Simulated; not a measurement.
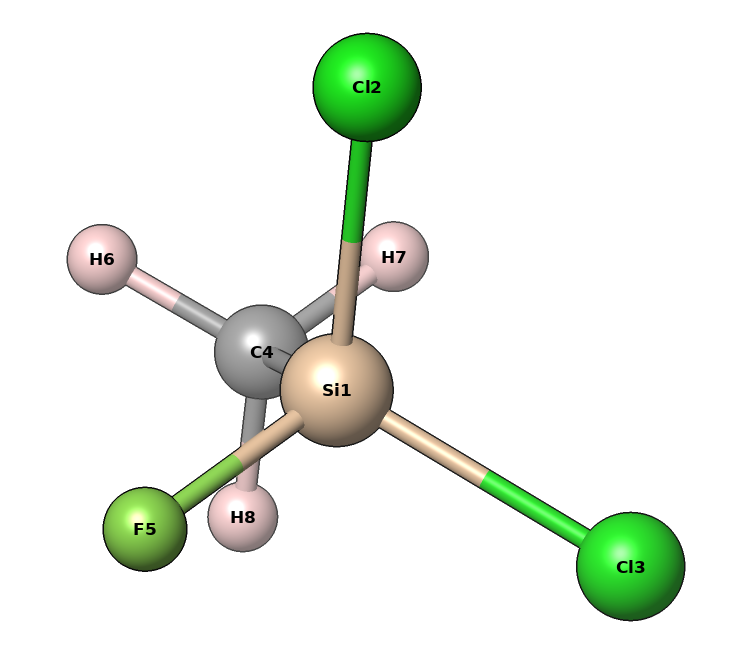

C4 lies behind Si1. The molecule seen a little off the Si1–C4 bond, Si1 in front. Depth is shown by fading: the farther an atom, the more it takes the colour of the background. The computed structure is the end point of a PBE0-D4/def2-TZVP optimisation.

What is the torsion angle Cl2–Si1–C4–H6? The sign is positive where the front bond must turn clockwise to cover the back bond.

Answer. −59°, synclinal (gauche). The bonds about Si1–C4 are staggered.

Run time: the PBE0-D4/def2-TZVP relaxation behind this needed 4.7 s of wall time on one NVIDIA H100 GPU, with 4 threads of AMD EPYC 7R13. Shared host and GPU; development build.
